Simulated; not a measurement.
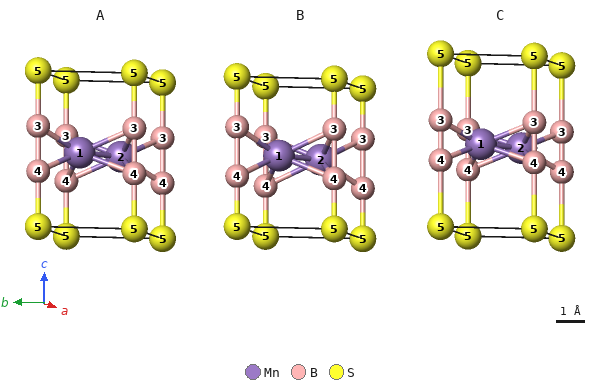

3 geometries from one relaxation of solid Mn₂B₂S (a generated structure, set up in P6/mmm) (coarse preliminary run), in shuffled order. Style: ball-and-stick. Shown: the cell of the calculation, from a free direction.

These are results of DFT PBE, scalar-relativistic, plane waves, PAW, not measurements. Settings: plane-wave cutoff 420 eV; k-point mesh 6 × 6 × 4; occupations gaussian; smearing width 0.1 eV; collinear spin; cell and atoms relaxed; force threshold 0.04 eV/Å; at most 70 steps.

Q: Put them in the order of the run, from the start to the converged end.

A: C, A, B. They are steps 0, 2, 6, at +2.409 eV per cell of the calculation, +0.383 eV per cell of the calculation relative to the last. Over 5 accepted moves (6 points after the start) the energy falls by 2.409 eV per cell of the calculation. Largest force component: 7.2 eV/Å at the start, 0.004 eV/Å at the end. The pressure goes from 13.78 to −0.04 GPa. At 1 point the geometry stayed and the basis and grid were re-selected for the new cell (energy shift of 0.1 meV per cell of the calculation at most each time). The largest moves relative to the cell, 0.27 Å, are those of B3 and B4. B3 goes along +c. Mn and S stay in place. The volume changes by −6.8 %, with a = b 3.535 → 3.664 Å (+3.7 %), c 6.370 → 5.529 Å (−13.2 %). Near-neighbour distances that change, for instance: B3–S5 2.447 → 1.857 Å, B3–B4 1.476 → 1.815 Å, Mn1–B3 2.170 → 2.302 Å, Mn1–Mn2 2.041 → 2.115 Å. The space group stays P6/mmm (No. 191). The program noted that the starting moments weren't kept. The run may lie on a higher electronic state than the lowest, so the end point isn't shown to be the ground-state structure. The run took 84 s on 1 thread of AMD EPYC 7R43 64-Core Processor (Zen 3) (shared host), peak memory 0.45 GiB.
